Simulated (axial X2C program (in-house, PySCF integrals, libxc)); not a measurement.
# Relativistic diatomic calculation for AtAs⁻

System: AtAs⁻, single determinant with Ω = 3/2.
Method: HF, two-component X2C with atomic mean-field Coulomb and Gaunt terms, At dyall-acv3z, As dyall-acv3z (cores contracted) (axial X2C program (in-house, PySCF integrals, libxc)).

### Input file
```
{"zs": [85, 33], "q": -1, "bas": ["dyall-acv3z", "dyall-acv3z"], "levels": ["PBE0", "HF", "B3LYP"], "cc": true, "r0": 2.68, "thr": -1.0, "nmax": 90, "npts": 10, "nst": 2, "ntry": 6}
```

The line is the task of a batch: nuclear charges, charge, bases, the levels to run, a first guess of the distance and further settings. This report covers HF with spin-orbit coupling. The log is that of the reference distance 2.729 Å.

Launched within a batch (the task file carries these settings):
```bash
python <driver script> task.json out
```

### The program's output
```
two-component X2C + atomic mean field  HF
basis functions 283  fitting functions 1572  grid points 5804
iter        total energy     max residual
   1     -25136.739067183     9.75e-01
   2     -25136.785566064     7.48e-03
   3     -25136.786937310     3.78e-03
   4     -25136.787212653     1.07e-03
   5     -25136.787322168     6.41e-04
   6     -25136.787379958     3.78e-04
   7     -25136.787409082     4.00e-04
   8     -25136.787437442     4.19e-04
   9     -25136.787467297     4.30e-04
  10     -25136.787509981     4.37e-04
  11     -25136.787591265     4.39e-04
  12     -25136.787705481     4.22e-04
  13     -25136.787832640     3.61e-04
  14     -25136.787904445     2.87e-04
  15     -25136.787990121     2.44e-04
  16     -25136.787965399     1.93e-04
  17     -25136.788010439     1.02e-04
  18     -25136.788020501     5.90e-05
  19     -25136.788023147     2.02e-05
  20     -25136.788023293     8.18e-06
  21     -25136.788023274     8.25e-06
  22     -25136.788023304     2.09e-06
  23     -25136.788023307     1.13e-06
  24     -25136.788023307     8.39e-07
converged
one-electron -35462.30348340  Coulomb 10303.14186788  exact exchange -497.76511636  xc functional 0.00000000  nuclear repulsion 543.91428239  atomic mean-field constant -23.77557382
correlated 13  virtual 329  natural virtual 90  E(MP2) -0.246116668  MP2 remainder -0.015371318
iter   CCSD correlation   residual
   1     -0.248934330   1.23e-01
   2     -0.256458619   4.95e-02
   3     -0.257817042   2.57e-02
   4     -0.258261280   1.74e-02
   5     -0.258684370   1.16e-02
   6     -0.258886726   7.22e-03
   7     -0.259012526   3.89e-03
   8     -0.259045825   1.87e-03
   9     -0.259044807   1.11e-03
  10     -0.259052332   6.36e-04
  11     -0.259052663   3.16e-04
  12     -0.259053975   1.38e-04
  13     -0.259053991   6.69e-05
  14     -0.259054370   3.42e-05
  15     -0.259054588   1.98e-05
  16     -0.259054920   1.44e-05
  17     -0.259055200   1.08e-05
  18     -0.259055459   6.87e-06
  19     -0.259055558   4.19e-06
  20     -0.259055615   2.74e-06
  21     -0.259055636   1.82e-06
  22     -0.259055636   1.07e-06
(T) -0.012175480818990506  T1 0.0531  D1 0.1597  max T2 0.076
```

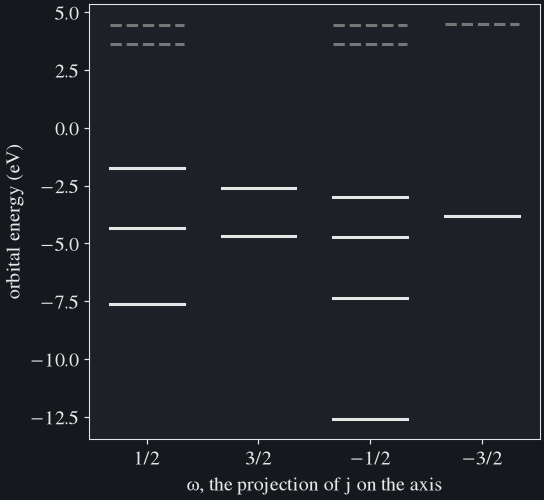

Figure 1. Orbital energies near the frontier at 2.73 Å, filled (solid) and empty (dashed). The highest filled spinor (1/2; 81 % As p, 7 % At d) lies at −1.74 eV, the lowest empty one (1/2; 48 % As p, 46 % At p) at 3.62 eV.

### What the run reported

- outcome: not converged in a step after the SCF shown
- hardware: 1 thread of AMD EPYC (Zen 3), 128 GiB of memory available, shared host
- wall time: 14 s

### Diagnosis

The SCF whose log is shown converged, but a later step did not. The run therefore gave no full result. Hartree–Fock lacks correlation, so it usually binds too weakly.
